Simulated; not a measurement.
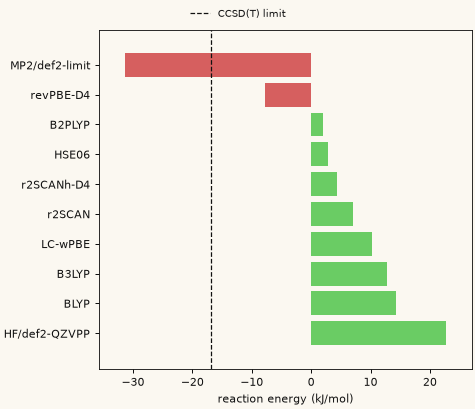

Electronic reaction energy of C₂H₆FN (CNCF) + H₂Te ([TeH2]) → C₂H₇NTe (CNC[TeH]) + HF (F) (SMILES in brackets) at several levels (functionals in def2-TZVPP unless a basis is named), isolated molecules at PBE0-D4 triple-zeta geometries, minima by their frequencies, no zero-point or thermal terms. The line is frozen-core CCSD(T) at the basis limit (MP2 extrapolated from triple and quadruple zeta, plus CCSD(T) less MP2 in a smaller set). B2PLYP holds a correlation term that converges slowly with the basis, so part of the distance to the limit is basis error. No dispersion term is added to B2PLYP, HSE06, r2SCAN, LC-wPBE, B3LYP and BLYP. Core potentials past Kr. The limit lies 9.4 kJ/mol from CCSD(T)/def2-TZVPP, so the line itself is uncertain by a part of that.

Question: Which level comes closest to the line (CCSD(T) limit), and which misses most?

Answer: Closest revPBE-D4 (−7.8 kJ/mol), against −16.9 kJ/mol; farthest HF/def2-QZVPP (22.7 kJ/mol).

Question: Give the values.

Answer:
| level | kJ/mol | less CCSD(T) limit |
| --- | --- | --- |
| MP2/def2-limit | −31.4 | −14.5 |
| revPBE-D4 | −7.8 | 9.1 |
| B2PLYP | 2.1 | 18.9 |
| HSE06 | 2.8 | 19.6 |
| r2SCANh-D4 | 4.3 | 21.1 |
| r2SCAN | 7.0 | 23.9 |
| LC-wPBE | 10.2 | 27.1 |
| B3LYP | 12.8 | 29.7 |
| BLYP | 14.2 | 31.1 |
| HF/def2-QZVPP | 22.7 | 39.6 |
| CCSD(T) limit | −16.9 | 0.0 |

Note: outer-core shells are correlated without core-valence functions, which makes the correlated values less sure; spin-orbit coupling is left out, and with Te it can shift these values; one conformer of each flexible molecule.
